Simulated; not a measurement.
**Geometry relaxation of WH$_{6}$ClO$_{2}$F (part 1 of 2)**

System: WH$_{6}$ClO$_{2}$F.
Method: RKS BHLYP/def2-mTZVP.

The input holds or restrains some coordinates. It belongs to a series of runs on one base structure; here: pulled along the bonds that form and break, towards end B. Figures and captions count atoms from 1; the log counts them from 0 in places.

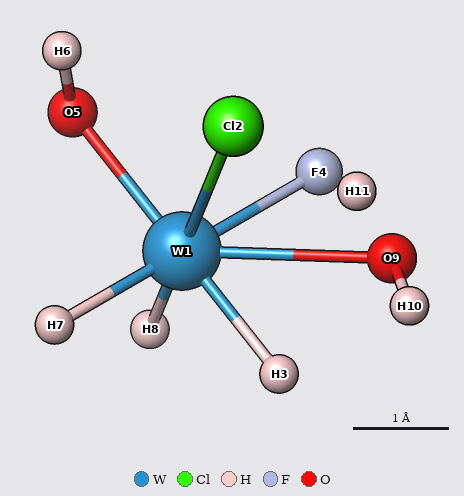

Figure 1. The starting structure (ball-and-stick view, seen at a tilt; atoms are numbered from 1 in the order of the input). Sticks mark near contacts. Bond lengths as drawn: Cl–W 2.74 Å, F–W 1.85 Å, H–O 1.01 Å, H–W 1.72 Å and O–W 1.94 to 2.24 Å.

## The input
```yaml
crystal:
  periodic: [false, false, false]
  atoms:
    - { symbol: W, position_ang: [0.0, 0.0, 0.0] }
    - { symbol: Cl, position_ang: [0.0, 0.0, 2.74] }
    - { symbol: H, position_ang: [1.72, 0.0, 0.0] }
    - { symbol: F, position_ang: [0.0, 1.85, 0.0] }
    - { symbol: O, position_ang: [-1.94, 0.0, 0.0] }
    - { symbol: H, position_ang: [-2.2771, -0.1263, 0.9437] }
    - { symbol: H, position_ang: [0.0, -1.72, 0.0] }
    - { symbol: H, position_ang: [0.0, 0.0, -1.72] }
    - { symbol: O, position_ang: [1.4721, 1.5335, 0.7063] }
    - { symbol: H, position_ang: [2.2027, 1.0805, 1.2365] }
    - { symbol: H, position_ang: [1.039, 1.0824, 1.9242] }
basis:
  gaussian: { orbitals: def2-mTZVP }
hamiltonian:
  xc: { name: BHLYP }
relax:
  f_tol: 0.15
  max_steps: 25
  restrain:
    - { distance: [0, 8], at: 1.94, k: 30.0 }
    - { distance: [10, 1], at: 1.37, k: 30.0 }
    - { distance: [0, 1], at: 3.59, k: 30.0 }
    - { distance: [10, 8], at: 2.21, k: 30.0 }
```

Launch command:
```bash
dft run input.yaml --threads 4 --pin off --max-ram 5120MiB --backend cpu --events-out ev --progress --plain --runs-dir out
```

## The program's output
```
The last accepted step is kept in [file] (removed where the run ends without a failure and the disk answers)
Engine: dft, aarch64-unknown-linux-gnu
Functional definition: BHLYP
  parameter a = 0.5
  exchange = (1 - a)*b88_x + a*exact_x
  correlation = lyp_c
1509 factors; integrals over basis functions are off by at most 6.3e-4 eV
mean field evaluation 1: about -21231.7953 eV, gradient 8.5e1 eV
mean field evaluation 2: about -21072.6236 eV, gradient 2.8e2 eV
mean field evaluation 4: about -21244.3813 eV, gradient 1.8e1 eV
mean field evaluation 8: about -21245.0005 eV, gradient 7.8e-1 eV
mean field evaluation 16: about -21245.1845 eV, gradient 7.4e-3 eV
mean field -21245.18447368 eV, -780.7461289043 hartree, gradient 7.5e-5 eV, S^2 0.000000; 0 other end points of the search recorded, 0 dependent functions left out
the calculation of the forces begins
reference -21245.18466378 eV, -780.7461358904 hartree; 31, 31 occupied and 112, 112 virtual orbitals, 1509 factors
relax step   1: F+E_penalty+E_count = -21245.18447368 eV  Δ(F+E_penalty+E_count) = +0.000e0 eV  max|allowed force component| = 1.087e1 eV/Å  E_restraint = 24.50672871 eV  max|allowed force component, restraints' pulls added| = 2.597e1 eV/Å  Δτ_max = 0.0000 Å  (45 SCF iters, accepted)
  distance W 0 - O 8 = 2.2400 Å
  distance H 10 - Cl 1 = 1.7078 Å
  distance W 0 - Cl 1 = 2.7400 Å
  distance H 10 - O 8 = 1.3691 Å
these checks for a lower state are left out or cut short: starts, cluster_reference, orbital_swaps, neighbouring_geometries, increment
1509 factors; integrals over basis functions are off by at most 5.4e-4 eV
mean field evaluation 32: about -21246.6561 eV, gradient 7.5e-2 eV
mean field -21246.81682579 eV, -780.8061167383 hartree, gradient 4.4e-5 eV, S^2 0.000000; 0 other end points of the search recorded, 0 dependent functions left out
[... from here on the field's lines of each further geometry are left out, up to the last ...]
relax step   2: F+E_penalty+E_count = -21246.81682579 eV  Δ(F+E_penalty+E_count) = -1.632e0 eV  max|allowed force component| = 7.417e0 eV/Å  E_restraint = 11.22970819 eV  max|allowed force component, restraints' pulls added| = 1.949e1 eV/Å  Δτ_max = 0.1948 Å  (61 SCF iters, accepted)
relax step   3: F+E_penalty+E_count = -21248.05222380 eV  Δ(F+E_penalty+E_count) = -1.235e0 eV  max|allowed force component| = 5.419e0 eV/Å  E_restraint = 3.59369849 eV  max|allowed force component, restraints' pulls added| = 9.970e0 eV/Å  Δτ_max = 0.1903 Å  (52 SCF iters, accepted)
relax step   4: F+E_penalty+E_count = -21249.96622400 eV  Δ(F+E_penalty+E_count) = -1.914e0 eV  max|allowed force component| = 2.480e0 eV/Å  E_restraint = 0.23885574 eV  max|allowed force component, restraints' pulls added| = 3.257e0 eV/Å  Δτ_max = 0.1946 Å  (50 SCF iters, accepted)
relax step   5: F+E_penalty+E_count = -21251.13152139 eV  Δ(F+E_penalty+E_count) = -1.165e0 eV  max|allowed force component| = 1.469e0 eV/Å  E_restraint = 0.04079144 eV  max|allowed force component, restraints' pulls added| = 1.469e0 eV/Å  Δτ_max = 0.1949 Å  (47 SCF iters, accepted)
relax step   6: F+E_penalty+E_count = -21251.78457944 eV  Δ(F+E_penalty+E_count) = -6.531e-1 eV  max|allowed force component| = 1.144e0 eV/Å  E_restraint = 0.01656544 eV  max|allowed force component, restraints' pulls added| = 8.354e-1 eV/Å  Δτ_max = 0.1949 Å  (46 SCF iters, accepted)
relax step   7: F+E_penalty+E_count = -21252.33698398 eV  Δ(F+E_penalty+E_count) = -5.524e-1 eV  max|allowed force component| = 1.597e0 eV/Å  E_restraint = 0.01022569 eV  max|allowed force component, restraints' pulls added| = 1.597e0 eV/Å  Δτ_max = 0.1950 Å  (45 SCF iters, accepted)
relax step   8: F+E_penalty+E_count = -21252.80776131 eV  Δ(F+E_penalty+E_count) = -4.708e-1 eV  max|allowed force component| = 1.580e0 eV/Å  E_restraint = 0.01825810 eV  max|allowed force component, restraints' pulls added| = 1.580e0 eV/Å  Δτ_max = 0.1954 Å  (43 SCF iters, accepted)
relax step   9: F+E_penalty+E_count = -21253.21075326 eV  Δ(F+E_penalty+E_count) = -4.030e-1 eV  max|allowed force component| = 1.234e0 eV/Å  E_restraint = 0.03126709 eV  max|allowed force component, restraints' pulls added| = 1.234e0 eV/Å  Δτ_max = 0.1957 Å  (43 SCF iters, accepted)
relax step  10: F+E_penalty+E_count = -21253.49734927 eV  Δ(F+E_penalty+E_count) = -2.866e-1 eV  max|allowed force component| = 9.664e-1 eV/Å  E_restraint = 0.02646103 eV  max|allowed force component, restraints' pulls added| = 9.158e-1 eV/Å  Δτ_max = 0.2000 Å  (42 SCF iters, accepted)
relax step  11: F+E_penalty+E_count = -21253.71088626 eV  Δ(F+E_penalty+E_count) = -2.135e-1 eV  max|allowed force component| = 1.037e0 eV/Å  E_restraint = 0.01831671 eV  max|allowed force component, restraints' pulls added| = 5.148e-1 eV/Å  Δτ_max = 0.1950 Å  (44 SCF iters, accepted)
relax step  12: F+E_penalty+E_count = -21253.84672864 eV  Δ(F+E_penalty+E_count) = -1.358e-1 eV  max|allowed force component| = 1.000e0 eV/Å  E_restraint = 0.01386611 eV  max|allowed force component, restraints' pulls added| = 6.348e-1 eV/Å  Δτ_max = 0.2000 Å  (42 SCF iters, accepted)
relax step  13: F+E_penalty+E_count = -21253.92900199 eV  Δ(F+E_penalty+E_count) = -8.227e-2 eV  max|allowed force component| = 1.263e0 eV/Å  E_restraint = 0.00555623 eV  max|allowed force component, restraints' pulls added| = 1.109e0 eV/Å  Δτ_max = 0.1936 Å  (43 SCF iters, accepted)
relax step  14: F+E_penalty+E_count = -21253.99357831 eV  Δ(F+E_penalty+E_count) = -6.458e-2 eV  max|allowed force component| = 1.320e0 eV/Å  E_restraint = 0.01672964 eV  max|allowed force component, restraints' pulls added| = 8.381e-1 eV/Å  Δτ_max = 0.1194 Å  (39 SCF iters, accepted)
relax step  15: F+E_penalty+E_count = -21254.04581319 eV  Δ(F+E_penalty+E_count) = -5.223e-2 eV  max|allowed force component| = 8.148e-1 eV/Å  E_restraint = 0.02611054 eV  max|allowed force component, restraints' pulls added| = 3.777e-1 eV/Å  Δτ_max = 0.1462 Å  (39 SCF iters, accepted)
relax step  16: F+E_penalty+E_count = -21254.04806015 eV  Δ(F+E_penalty+E_count) = -2.247e-3 eV  max|allowed force component| = 9.005e-1 eV/Å  E_restraint = 0.01938873 eV  max|allowed force component, restraints' pulls added| = 5.688e-1 eV/Å  Δτ_max = 0.1956 Å  (38 SCF iters, accepted)
relax step  17: F+E_penalty+E_count = -21254.06882003 eV  Δ(F+E_penalty+E_count) = -2.076e-2 eV  max|allowed force component| = 7.460e-1 eV/Å  E_restraint = 0.02955183 eV  max|allowed force component, restraints' pulls added| = 4.197e-1 eV/Å  Δτ_max = 0.0434 Å  (40 SCF iters, accepted)
relax step  18: F+E_penalty+E_count = -21254.07723570 eV  Δ(F+E_penalty+E_count) = -8.416e-3 eV  max|allowed force component| = 7.671e-1 eV/Å  E_restraint = 0.03133696 eV  max|allowed force component, restraints' pulls added| = 2.247e-1 eV/Å  Δτ_max = 0.0545 Å  (39 SCF iters, accepted)
relax step  19: F+E_penalty+E_count = -21254.07675388 eV  Δ(F+E_penalty+E_count) = +4.818e-4 eV  max|allowed force component| = 8.233e-1 eV/Å  E_restraint = 0.02670595 eV  max|allowed force component, restraints' pulls added| = 1.730e-1 eV/Å  Δτ_max = 0.1171 Å  (37 SCF iters, accepted)
the calculation of the forces begins
reference -21254.07896342 eV, -781.0729953736 hartree; 31, 31 occupied and 112, 112 virtual orbitals, 1509 factors
relax step  20: F+E_penalty+E_count = -21254.07876526 eV  Δ(F+E_penalty+E_count) = -2.011e-3 eV  max|allowed force component| = 7.709e-1 eV/Å  E_restraint = 0.02738084 eV  max|allowed force component, restraints' pulls added| = 1.063e-1 eV/Å  Δτ_max = 0.0424 Å  (38 SCF iters, accepted)
  distance W 0 - O 8 = 1.9154 Å
  distance H 10 - Cl 1 = 1.3352 Å
  distance W 0 - Cl 1 = 3.5913 Å
  distance H 10 - O 8 = 2.2119 Å
1509 factors; integrals over basis functions are off by at most 6.7e-4 eV
mean field evaluation 192: about -21254.0788 eV, gradient 4.0e-3 eV
```

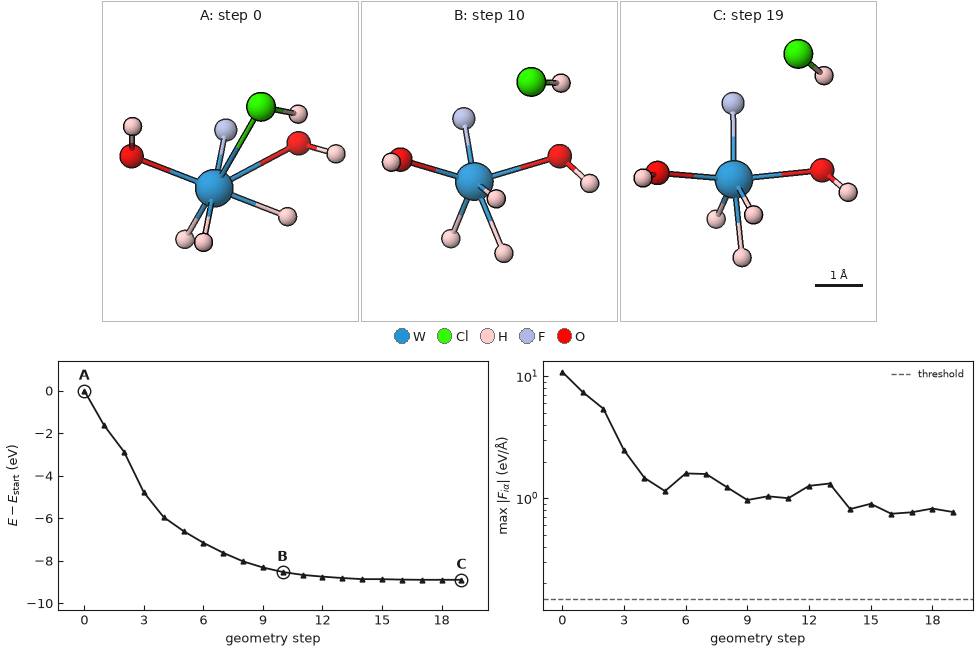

Figure 2. Frames of the restrained relaxation (ball-and-stick view, seen at a tilt) above the curves, on which the letters mark them (the first geometry is step 0 here and step 1 in the log).

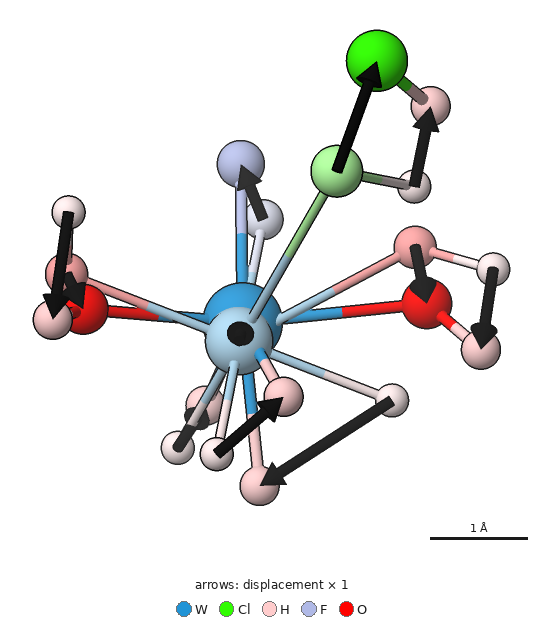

Figure 3. Start (faint) and end (solid) with the displacements as black arrows, at true length (ball-and-stick view, seen at a tilt). The two geometries are laid on each other by the best rigid fit. The largest move after the best rigid fit is that of H3, 1.63 Å. By element the largest moves are H 1.63 Å, Cl 1.25 Å, O 0.75 Å, F 0.62 Å, W 0.41 Å. Among the contacts that change: W1–Cl2 2.740 → 3.591 Å, Cl2–H11 1.708 → 1.335 Å, W1–O9 2.240 → 1.915 Å, W1–O5 1.940 → 1.835 Å. Bonds break: W1–Cl2 (2.74 → 3.59 Å). Among the angles that change: H3–W1–O5 180.0° → 97.6°, H3–W1–F4 90.0° → 152.4°, H7–W1–O9 133.2° → 79.9°. Over 19 geometry steps the energy falls by 8.894 eV. Largest force component: 11 eV/Å at the start, 0.77 eV/Å at the end. (Atoms are counted from 1 in the order of the input.)

Timing: the BHLYP/def2-mTZVP relaxation behind this (11 atoms in its input) took 74 s on 4 threads of Arm Neoverse V1, with a peak memory of 0.43 GiB. The host was shared with other jobs. The program was a development build.
